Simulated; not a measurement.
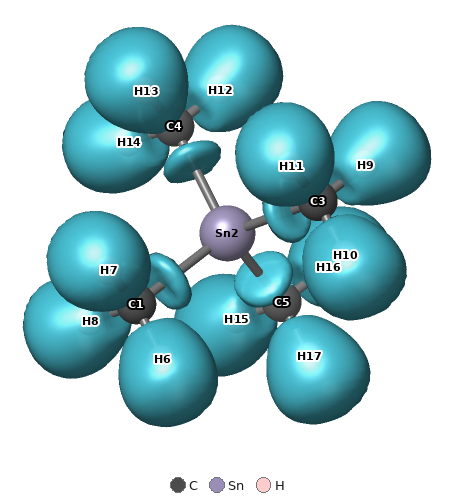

The picture shows: C₄H₁₂Sn (SMILES [CH3][Sn]([CH3])([CH3])[CH3]). Isosurface of the ELF at 0.8 (cyan), seen at a tilt. Core shells and regions of very low density are left out.

Geometry: PBE0-D4/def2-TZVP; core potentials replace the inner electrons of Sn.

Level of theory: RKS PBE0-D4/def2-TZVPP.

Input file:

```
crystal:
  periodic: [false, false, false]
  atoms:
    - {symbol: C, position_ang: [-0.453061, 0.846715, -1.918616]}
    - {symbol: Sn, position_ang: [-0.001111, -0.000038, 0.002351]}
    - {symbol: C, position_ang: [2.083055, 0.281501, 0.436338]}
    - {symbol: C, position_ang: [-0.450954, -2.099710, -0.017171]}
    - {symbol: C, position_ang: [-1.183524, 0.971370, 1.508880]}
    - {symbol: H, position_ang: [-0.235739, 1.915972, -1.923012]}
    - {symbol: H, position_ang: [0.145243, 0.367579, -2.695160]}
    - {symbol: H, position_ang: [-1.508478, 0.705909, -2.157002]}
    - {symbol: H, position_ang: [2.328420, -0.141647, 1.411686]}
    - {symbol: H, position_ang: [2.328544, 1.344596, 0.447345]}
    - {symbol: H, position_ang: [2.698117, -0.209095, -0.319686]}
    - {symbol: H, position_ang: [-0.220854, -2.546491, 0.951332]}
    - {symbol: H, position_ang: [0.138229, -2.607318, -0.782517]}
    - {symbol: H, position_ang: [-1.508996, -2.259456, -0.230690]}
    - {symbol: H, position_ang: [-2.246521, 0.837811, 1.302102]}
    - {symbol: H, position_ang: [-0.965604, 0.551477, 2.492119]}
    - {symbol: H, position_ang: [-0.965866, 2.040323, 1.531802]}
basis:
  gaussian: {orbitals: def2-TZVPP}
hamiltonian: {xc: pbe0, dispersion: d4}
output: {orbitals: {seedname: orbitals}}
```

Run with:

```sh
dft run in.yaml --threads 2 --pin off --events-out ev --progress --plain --max-ram 31744MiB --backend cuda --devices 0, --max-vram 18GiB
```

Where are the electrons localised?

The ELF exceeds this value in twelve regions around hydrogen nuclei and four lobes of the valence shell of C pointing towards Sn (polar bonds).

Values along some short contacts:
C–Sn (2.15 Å): the ELF peaks at about 0.90 in the valence shell of C, 0.7 Å from its nucleus, and drops to about 0.20 between the two atoms. C–H (1.09 Å): the ELF climbs to about 1 towards the hydrogen, as it does in any bond to H: an ordinary covalent bond to hydrogen.

Run time: a run of the PBE0-D4/def2-TZVPP single point behind this (17 atoms in its input) took 2.4 s (wall time) on one NVIDIA H100 GPU, with 2 threads of AMD EPYC 7R13. The host and GPU were shared, so the time is rough. The program was a development build.
